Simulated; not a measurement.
**Molecular dynamics, with input and output: WH₃O₃F₃ (part 2 of 2)**

WH₃O₃F₃; RKS BLYP/def2-SVP. The geometry comes from this level: PBE0-D4/def2-TZVP.

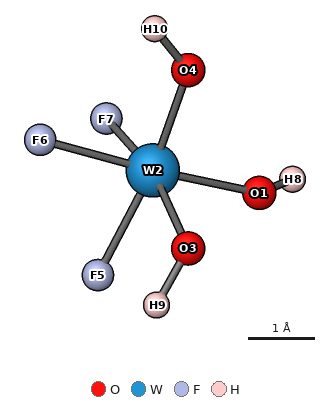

Figure 1. The geometry at step 14 of the log (ball-and-stick view, seen at a tilt; atoms are numbered from 1 in the order of the input).

Trajectory as extended XYZ, continued
```
10
Properties=species:S:1:pos:R:3:forces:R:3 step=8 time_fs=8.0 energy=-16160.56302 temperature=375.2
O    -0.8580   -1.5539   -0.1792   -0.5215  -0.5680  -0.5834
W    -0.1271    0.1667    0.0233    0.8239  -0.7607   2.7381
O     1.1637   -0.4935    1.3202   -0.1011   0.3479  -1.5238
O     1.0442    0.0224   -1.3842    0.7847  -0.7343  -1.2738
F    -1.0995    0.5978    1.5818   -0.4370   0.3496   0.6479
F     0.4327    1.9955    0.0396    0.1957   0.0893   0.1483
F    -1.5729    0.8449   -0.9018   -1.4969   0.4229  -0.9824
H    -1.5751   -1.9894   -0.6948    0.2921   0.2566   0.2353
H     1.1079   -0.3425    2.2644   -0.1392   0.0879   0.9575
H     1.6719    0.6821   -1.6904    0.5992   0.5088  -0.3637
10
Properties=species:S:1:pos:R:3:forces:R:3 step=9 time_fs=9.0 energy=-16160.53339 temperature=351.8
O    -0.8629   -1.5617   -0.1716    0.5081   0.2433   0.0819
W    -0.1281    0.1653    0.0216    0.7428  -0.8337   2.9508
O     1.1672   -0.4928    1.3302   -0.2174   0.3727  -1.8466
O     1.0451    0.0231   -1.3828    0.3718  -1.1665  -1.0581
F    -1.1010    0.5975    1.5841   -0.3731   0.3339   0.5201
F     0.4332    1.9980    0.0374    0.1617  -0.0417   0.1630
F    -1.5720    0.8504   -0.9059   -1.4017   0.3626  -0.9190
H    -1.5567   -2.0043   -0.6631   -0.6433  -0.3329  -0.4282
H     1.1164   -0.3132    2.2668   -0.1545   0.1407   1.1082
H     1.6648    0.6723   -1.6933    1.0055   0.9216  -0.5721
10
Properties=species:S:1:pos:R:3:forces:R:3 step=10 time_fs=10.0 energy=-16160.50952 temperature=327.1
O    -0.8672   -1.5695   -0.1637    1.3734   0.9803   0.6145
W    -0.1290    0.1640    0.0201    0.6782  -0.8891   3.1047
O     1.1702   -0.4921    1.3399   -0.3426   0.4992  -1.5875
O     1.0462    0.0231   -1.3822    0.4895  -1.0341  -1.0970
F    -1.1033    0.5969    1.5862   -0.3152   0.3223   0.4003
F     0.4340    2.0005    0.0352    0.1270  -0.1603   0.1801
F    -1.5714    0.8559   -0.9104   -1.3004   0.2989  -0.8493
H    -1.5448   -2.0185   -0.6357   -1.4177  -0.8609  -0.9600
H     1.1221   -0.2834    2.2788   -0.1440   0.0796   0.6916
H     1.6657    0.6731   -1.7037    0.8519   0.7642  -0.4973
10
Properties=species:S:1:pos:R:3:forces:R:3 step=11 time_fs=11.0 energy=-16160.51969 temperature=300.5
O    -0.8706   -1.5757   -0.1558    1.4032   1.1249   0.5714
W    -0.1298    0.1627    0.0190    0.6425  -0.8967   3.1940
O     1.1726   -0.4905    1.3491   -0.4585   0.7148  -0.9484
O     1.0476    0.0220   -1.3828    1.0104  -0.4555  -1.3490
F    -1.1059    0.5967    1.5885   -0.2637   0.3093   0.2863
F     0.4343    2.0023    0.0332    0.1004  -0.2495   0.1943
F    -1.5713    0.8615   -0.9147   -1.2012   0.2364  -0.7793
H    -1.5465   -2.0383   -0.6186   -1.3738  -0.8514  -0.9170
H     1.1236   -0.2542    2.2979   -0.1180  -0.0907  -0.0791
H     1.6724    0.6830   -1.7220    0.2587   0.1586  -0.1733
10
Properties=species:S:1:pos:R:3:forces:R:3 step=12 time_fs=12.0 energy=-16160.52515 temperature=301.7
O    -0.8736   -1.5805   -0.1479    0.6883   0.6971   0.0414
W    -0.1307    0.1611    0.0181    0.6011  -0.8574   3.2251
O     1.1745   -0.4880    1.3571   -0.5517   0.9412  -0.3144
O     1.0491    0.0202   -1.3841    1.5484   0.1643  -1.6389
F    -1.1082    0.5968    1.5910   -0.2185   0.2963   0.1784
F     0.4345    2.0033    0.0310    0.0774  -0.3189   0.2071
F    -1.5720    0.8669   -0.9192   -1.0869   0.1690  -0.6983
H    -1.5612   -2.0644   -0.6102   -0.5972  -0.3129  -0.3851
H     1.1248   -0.2257    2.3171   -0.0920  -0.2893  -0.8191
H     1.6800    0.6947   -1.7449   -0.3690  -0.4894   0.2039
10
Properties=species:S:1:pos:R:3:forces:R:3 step=13 time_fs=13.0 energy=-16160.49538 temperature=280.1
O    -0.8767   -1.5845   -0.1402   -0.0392   0.2169  -0.4767
W    -0.1315    0.1595    0.0173    0.5683  -0.8168   3.2008
O     1.1753   -0.4852    1.3647   -0.6140   1.1249   0.0877
O     1.0517    0.0181   -1.3860    1.8181   0.5455  -1.7921
F    -1.1103    0.5975    1.5934   -0.1788   0.2843   0.0738
F     0.4351    2.0031    0.0287    0.0594  -0.3653   0.2192
F    -1.5730    0.8719   -0.9244   -0.9616   0.0991  -0.6104
H    -1.5767   -2.0914   -0.6049    0.1872   0.2608   0.1337
H     1.1293   -0.1963    2.3308   -0.0822  -0.4541  -1.3096
H     1.6840    0.7018   -1.7678   -0.7572  -0.8953   0.4737
10
Properties=species:S:1:pos:R:3:forces:R:3 step=14 time_fs=14.0 energy=-16160.47345 temperature=296.8
O    -0.8792   -1.5887   -0.1333   -0.4729  -0.0678  -0.7850
W    -0.1323    0.1577    0.0169    0.5445  -0.7771   3.1095
O     1.1747   -0.4820    1.3726   -0.6487   1.2046   0.0944
O     1.0556    0.0164   -1.3889    1.7327   0.5946  -1.7253
F    -1.1125    0.5988    1.5953   -0.1413   0.2707  -0.0288
F     0.4361    2.0016    0.0255    0.0436  -0.3975   0.2343
F    -1.5747    0.8767   -0.9300   -0.8165   0.0182  -0.5093
H    -1.5874   -2.1157   -0.5959    0.6725   0.6371   0.4419
H     1.1350   -0.1681    2.3341   -0.0917  -0.5189  -1.3916
H     1.6811    0.7011   -1.7873   -0.8222  -0.9640   0.5601
10
Properties=species:S:1:pos:R:3:forces:R:3 step=15 time_fs=15.0 energy=-16160.48921 temperature=297.8
O    -0.8816   -1.5932   -0.1272   -0.5462  -0.0778  -0.8559
W    -0.1329    0.1556    0.0165    0.5267  -0.7365   2.9649
O     1.1738   -0.4782    1.3811   -0.6758   1.1264  -0.3718
O     1.0608    0.0155   -1.3925    1.3026   0.3018  -1.4209
F    -1.1151    0.6000    1.5961   -0.1038   0.2552  -0.1252
F     0.4370    1.9995    0.0216    0.0266  -0.4281   0.2524
F    -1.5772    0.8814   -0.9359   -0.6462  -0.0781  -0.3944
H    -1.5903   -2.1336   -0.5830    0.7978   0.7485   0.5113
H     1.1411   -0.1446    2.3254   -0.1132  -0.4249  -0.9978
H     1.6711    0.6911   -1.8043   -0.5685  -0.6864   0.4375
10
Properties=species:S:1:pos:R:3:forces:R:3 step=16 time_fs=16.0 energy=-16160.51579 temperature=317.6
O    -0.8846   -1.5975   -0.1211   -0.1885   0.2552  -0.6618
W    -0.1334    0.1536    0.0160    0.5496  -0.7121   2.7967
O     1.1735   -0.4739    1.3897   -0.7105   0.8489  -1.3423
O     1.0673    0.0145   -1.3972    0.5969  -0.2635  -0.8893
F    -1.1175    0.6006    1.5962   -0.0676   0.2407  -0.2109
F     0.4377    1.9973    0.0178    0.0099  -0.4604   0.2670
F    -1.5798    0.8852   -0.9414   -0.4827  -0.1700  -0.2865
H    -1.5830   -2.1418   -0.5655    0.4906   0.5165   0.3100
H     1.1460   -0.1241    2.3051   -0.1355  -0.1274  -0.0972
H     1.6564    0.6756   -1.8179   -0.0622  -0.1279   0.1144
10
Properties=species:S:1:pos:R:3:forces:R:3 step=17 time_fs=17.0 energy=-16160.49111 temperature=313.7
O    -0.8870   -1.6010   -0.1151    0.4743   0.8352  -0.2799
W    -0.1337    0.1518    0.0153    0.6265  -0.6844   2.6066
O     1.1731   -0.4689    1.3980   -0.7381   0.3675  -2.6784
O     1.0746    0.0131   -1.4027   -0.2251  -0.9563  -0.2246
F    -1.1193    0.6004    1.5959   -0.0409   0.2320  -0.2832
F     0.4385    1.9947    0.0136   -0.0062  -0.4847   0.2824
F    -1.5822    0.8882   -0.9467   -0.3412  -0.2514  -0.1916
H    -1.5699   -2.1432   -0.5433   -0.1368   0.0117  -0.0861
H     1.1493   -0.1057    2.2798   -0.1566   0.3713   1.1779
H     1.6431    0.6581   -1.8299    0.5442   0.5592  -0.3231
10
Properties=species:S:1:pos:R:3:forces:R:3 step=18 time_fs=18.0 energy=-16160.42860 temperature=263.2
O    -0.8888   -1.6034   -0.1095    1.1321   1.4109   0.0921
W    -0.1343    0.1503    0.0146    0.7319  -0.6606   2.3809
O     1.1714   -0.4632    1.4042   -0.7531   0.0130  -3.4982
O     1.0832    0.0121   -1.4083   -0.9607  -1.5559   0.4134
F    -1.1212    0.5988    1.5958   -0.0234   0.2298  -0.3491
F     0.4390    1.9914    0.0092   -0.0188  -0.4765   0.3032
F    -1.5844    0.8907   -0.9518   -0.2248  -0.3194  -0.1089
H    -1.5582   -2.1438   -0.5224   -0.7711  -0.5154  -0.4747
H     1.1505   -0.0855    2.2642   -0.1613   0.7289   1.9628
H     1.6370    0.6416   -1.8435    1.0491   1.1451  -0.7215
10
Properties=species:S:1:pos:R:3:forces:R:3 step=19 time_fs=19.0 energy=-16160.42094 temperature=262.2
O    -0.8901   -1.6052   -0.1044    1.5098   1.7532   0.2873
W    -0.1348    0.1491    0.0141    0.8378  -0.6346   2.1293
O     1.1690   -0.4579    1.4082   -0.7613   0.1531  -3.0949
O     1.0923    0.0113   -1.4138   -1.1919  -1.6032   0.6667
F    -1.1234    0.5965    1.5960   -0.0145   0.2334  -0.4058
F     0.4391    1.9881    0.0055   -0.0289  -0.4507   0.3250
F    -1.5865    0.8924   -0.9571   -0.1289  -0.3730  -0.0356
H    -1.5507   -2.1494   -0.5056   -1.1290  -0.8290  -0.6854
H     1.1472   -0.0580    2.2662   -0.1443   0.5795   1.5528
H     1.6413    0.6342   -1.8628    1.0511   1.1712  -0.7395
10
Properties=species:S:1:pos:R:3:forces:R:3 step=20 time_fs=20.0 energy=-16160.46587 temperature=302.6
O    -0.8903   -1.6057   -0.0989    1.2413   1.5278   0.1003
W    -0.1351    0.1479    0.0136    0.9496  -0.5900   1.8841
O     1.1666   -0.4531    1.4107   -0.7666   0.6537  -1.9505
O     1.1015    0.0096   -1.4185   -0.8199  -1.0064   0.4007
F    -1.1255    0.5943    1.5963   -0.0135   0.2388  -0.4516
F     0.4385    1.9845    0.0024   -0.0332  -0.4030   0.3454
F    -1.5881    0.8929   -0.9626   -0.0585  -0.4110   0.0235
H    -1.5523   -2.1641   -0.4937   -0.8545  -0.6158  -0.5130
H     1.1400   -0.0264    2.2814   -0.1119   0.0604   0.4209
H     1.6576    0.6352   -1.8905    0.4673   0.5454  -0.2599
```

This output came from the following input.

Input
```yaml
crystal:
  periodic: [false, false, false]
  atoms:
    - {symbol: O, position_ang: [-0.848698, -1.515397, -0.262557]}
    - {symbol: W, position_ang: [-0.117368, 0.173210, 0.037143]}
    - {symbol: O, position_ang: [1.140826, -0.488927, 1.243144]}
    - {symbol: O, position_ang: [1.053742, 0.018903, -1.405359]}
    - {symbol: F, position_ang: [-1.097185, 0.606459, 1.577773]}
    - {symbol: F, position_ang: [0.430711, 1.967819, 0.055050]}
    - {symbol: F, position_ang: [-1.613584, 0.789249, -0.913232]}
    - {symbol: H, position_ang: [-1.612641, -1.697005, -0.816480]}
    - {symbol: H, position_ang: [1.012332, -0.561669, 2.192698]}
    - {symbol: H, position_ang: [1.651877, 0.707369, -1.708191]}
basis:
  gaussian: {orbitals: def2-SVP}
hamiltonian: {xc: {name: BLYP}}
md: {timestep: 1 fs, n_steps: 20, ensemble: nvt_langevin, temperature: 500, initial_velocities: maxwell_boltzmann, friction: 0.01, seed: 948}
```

Command:
```bash
dft run in.yaml --threads 4 --pin off --events-out ev --progress --plain --max-ram 11315MiB
```

Results in brief

| quantity | value |
| --- | --- |
| outcome | finished |
| mean temperature over the second half | 297 K |
| trajectory | 20 steps, 20 fs |
| ensemble | nvt_langevin |
| temperature in the input | 500 K |
| time step | 1 fs |
| potential energy (last step) | −16160.4663 eV |
| SCF solution under orbital rotations (last step) | stable |
| largest force (length of the vector) (last step) | 2.195 eV/Å |
| dipole moment (last step) | 2.59 D |
| hardware | 4 threads of Arm Neoverse V1, 23 GiB of memory available, shared host |
| wall time | 49 s (CPU time 3 min) |
| peak memory | 0.19 GiB |

Remarks

So short a trajectory is not equilibrated. The logged temperature at the start can lie below the typed one, since it is counted over all degrees of freedom. The mean temperature stays far from the 500 K of the thermostat over the second half: the run isn't equilibrated.
